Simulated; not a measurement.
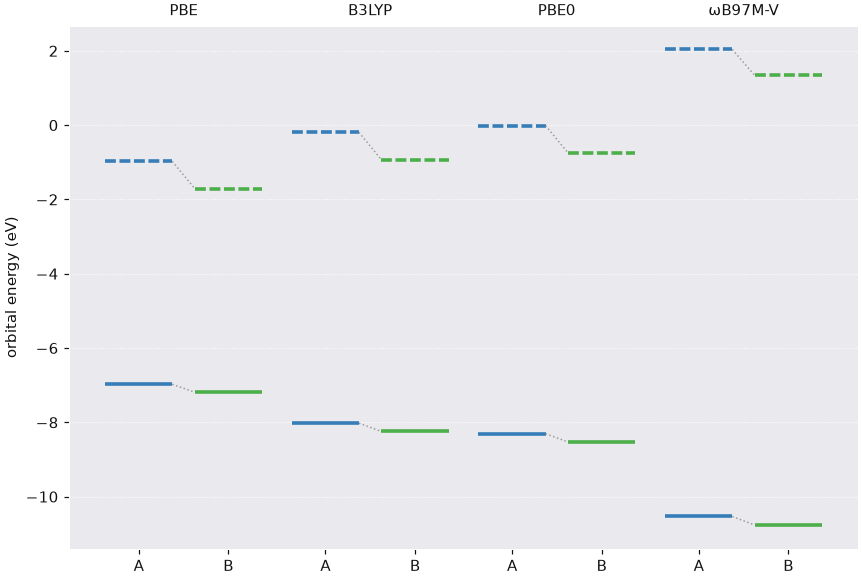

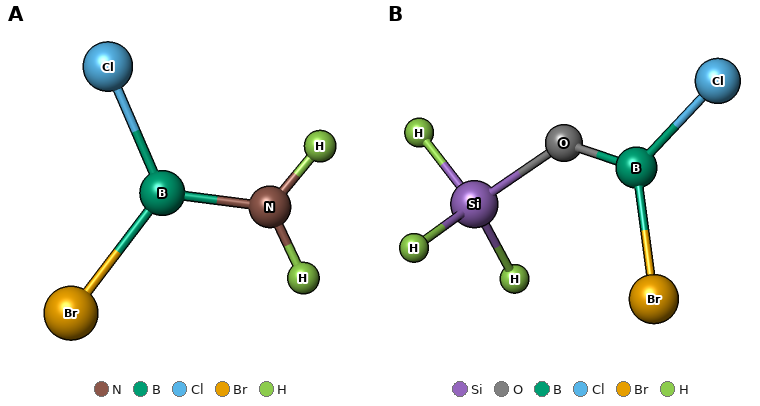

One change: A, BNH₂BrCl (SMILES NB(Cl)Br), becomes B, BSiH₃OBrCl (SMILES [SiH3]OB(Cl)Br). NH₂ on B is replaced by SiH₃O (bound through O). HOMO (solid) and LUMO (dashed) computed in def2-TZVPP at PBE0-D4/def2-TZVP geometries, both minima by their frequencies, gas phase. Empty levels above zero depend strongly on the basis.

### What does the change do to HOMO and LUMO?

PBE: the HOMO falls by 0.21 eV, the LUMO falls by 0.73 eV, and the separation goes from 6.00 to 5.48 eV. B3LYP: the HOMO falls by 0.22 eV, the LUMO falls by 0.73 eV, and the separation goes from 7.83 to 7.32 eV. PBE0: the HOMO falls by 0.23 eV, the LUMO falls by 0.73 eV, and the separation goes from 8.29 to 7.78 eV. ωB97M-V: the HOMO falls by 0.23 eV, the LUMO falls by 0.70 eV, and the separation goes from 12.57 to 12.10 eV.

### Do the functionals agree on the effect?

They agree on the direction for both levels; the HOMO shift lies between −0.23 and −0.21 eV and the LUMO shift between −0.73 and −0.70 eV, while the separations themselves differ by up to 6.6 eV between functionals.

Known limits of this run: one conformer of each flexible molecule.
